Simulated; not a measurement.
# HfO2 (model cell, started as fluorite), mode at q = (0, -0.5, -0.5) of 220.6i cm⁻¹, pattern of space group no. 137: energy from the parent against largest atomic shift, fitted and tested on a withheld row

System: HfO2 (model cell, started as fluorite), mode at q = (0, -0.5, -0.5) of 220.6i cm⁻¹, pattern of space group no. 137, 2 Hf and 4 O in the cell. Cell as run: a = 3.567, b = 3.567, c = 5.044 Å, angles 90.0, 90.0, 90.0°, 6 atoms. From the study “HfO2 (model cell, started as fluorite): following an unstable mode”.

Method: DFT PBEsol, scalar-relativistic, plane waves, PAW; PAW set soft_1. Settings shared by all rows: cutoff 420 eV. Each path keeps the symmetry of its pattern, so a lower phase may lie along a pattern not tried. Spin-orbit coupling is left out, which can matter for the heavy elements here. The starting cell was built on a prototype and not taken from a measurement, so the phase need not exist.

Computed values, one withheld:

```tsv
largest atomic shift (Å)	energy from the parent (meV/atom)
0	0.0
0.04	-1.5
0.08	-5.5
0.14	-13.6
0.22	?
0.32	1.8
0.45	107.2
```

**Question.** What energy from the parent should the row at largest atomic shift = 0.22 Å hold? Fit a suitable law to the other rows.

**Law.** Measured from the parent, where it is zero, the energy is expanded in even powers of the amplitude, as for a mode whose two signs are alike. In symbols, E = c2 u² + c4 u⁴ + c6 u⁶, with energy from the parent in meV/atom.

**Fit.** Least squares on 5 rows gives c2 = -905.365, c4 = 10986 and c6 = -19263.6.

```tsv
largest atomic shift (Å)	computed	fit	computed − fit
0.04	-1.5	-1.42	-0.08
0.08	-5.5	-5.35	-0.15
0.14	-13.6	-13.67	0.07
0.32	1.8	1.80	0.00
0.45	107.2	107.20	0.00
```

The quadratic term is negative, so the parent is unstable along this mode; the fit's minimum lies at u = 0.217 Å, 20.3 meV/atom down.

**Prediction.** At largest atomic shift = 0.22 Å the law predicts -20.27 meV/atom. The computed value is -19.2 meV/atom, 1.07 above the prediction. The row lies between fitted rows, so this is an interpolation. The miss is 13 times the rms residual of the fit, 0.08.

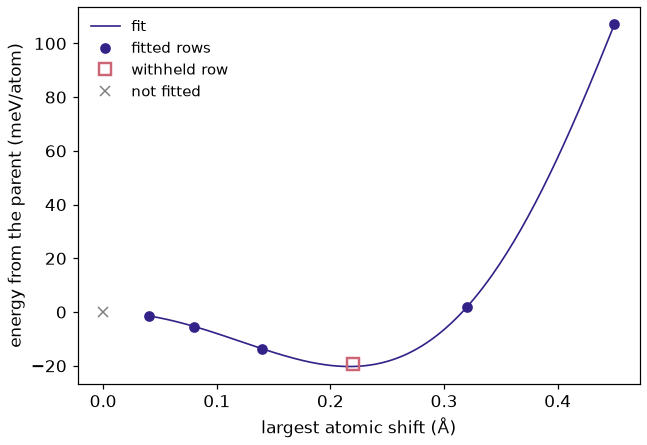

The rows, the fitted law and the withheld row.

Measured cost of this study's runs, whether or not they are used above (PBEsol, HfO2, cutoff 420 eV), all on 8 threads of Arm Neoverse V2, shared host:

| run | atoms | k-mesh | q-mesh | runs | wall time |
| --- | --- | --- | --- | --- | --- |
| SCF | 3 | 6×6×6 | – | 1 | 0.9 s |
| cell relaxation | 3 | 8×8×8 | – | 2 | 1 to 1.4 s each |
| DFPT phonons | 3 | 8×8×8 | – | 1 | 6 s |
| DFPT phonons | 3 | 8×8×8 | 4×4×4 | 1 | 53 s |
| SCF | 6 | 6×6×6 | – | 7 | 1.3 to 1.7 s each |

[Logs are printed without paths, hosts, clocks, repeated set-up lines and the standing remarks that a program may print on its own settings, such as how far it seeks lower states.]

[Hosts, paths, dates, database ids (printed as entryN), source tags and the programs' standing remarks are cut or masked in the printed files.]
